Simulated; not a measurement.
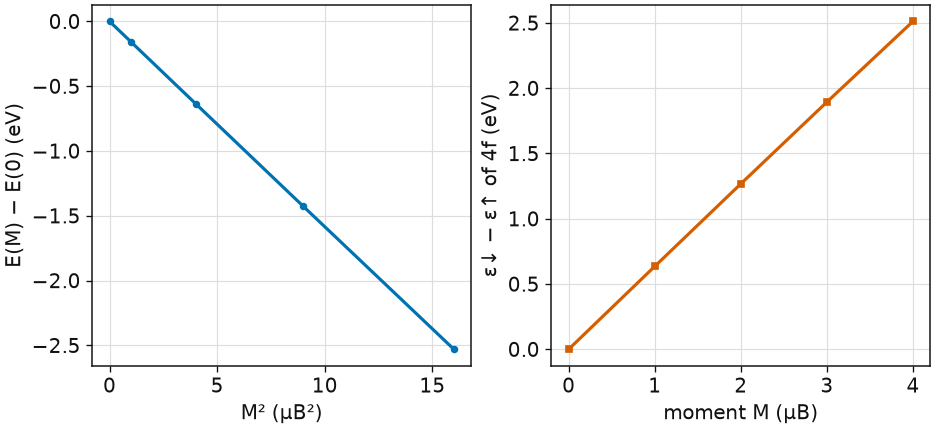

For Nd⁺ in [Xe] 4f4 6s1, the spin moment of the 4f shell is fixed at a series of values. Method: scalar-relativistic Kohn-Sham, PBE, spin-polarised, spherical densities, point nucleus; computed with the in-house radial solver. The plot shows the energy and the exchange splitting.

### Describe both curves.

The energy falls with the moment, to −2.53 eV at M = 4 μB, the largest moment run, in line with Hund's first rule (at fractional spins the functional's fractional-spin error adds to the fall). A fit E = −I M²/4 gives an exchange integral I of about 0.63 eV, and the exchange splitting grows nearly in proportion to M, to 2.51 eV (0.63 eV per μB).

Run times: 5 timed runs behind this took 0.42 to 0.46 s of wall time each (median 0.45 s), on one thread (processor not recorded).
